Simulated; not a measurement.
# HfSi: zone-centre modes as displacements

HfSi (space group P6₃/mmc, No. 194); a = 4.546 Å and c = 5.195 Å. The arrows show how the atoms move in two of the vibrations at the zone centre; half a period later all arrows turn round. Modes computed with PBEsol by linear response (a plane-wave cutoff of 789 eV and 12 × 12 × 6 k-points), at the computed lattice constants.

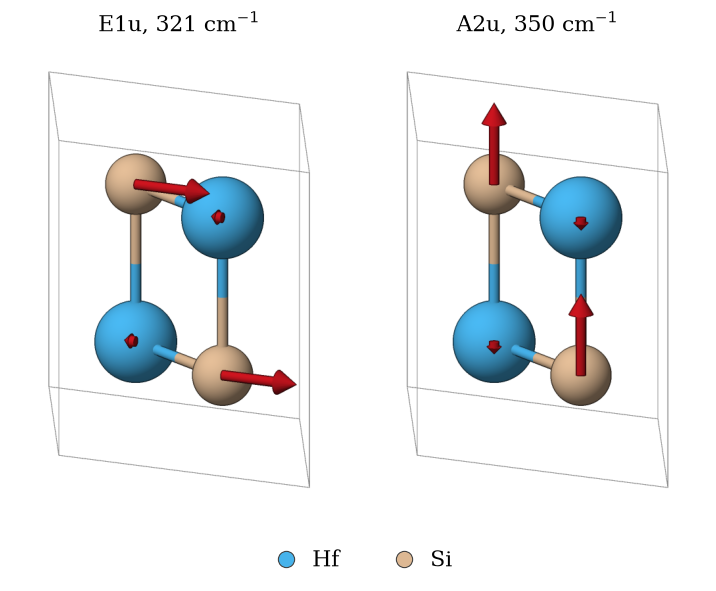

The E1u mode at 321 cm⁻¹ is twofold, so the motion can also point elsewhere; in it Si has 86 % of the kinetic energy. The A2u mode at 350 cm⁻¹: Si has 86 % of the kinetic energy.

The structure was drawn up for calculations; no measured crystal of this kind stands behind it.

Run time: 1.9 min on 4 threads of Arm Neoverse V1, shared host (DFPT phonons, PBEsol, HfSi, 4 atoms, k-mesh 12×12×6, cutoff 789.1 eV).
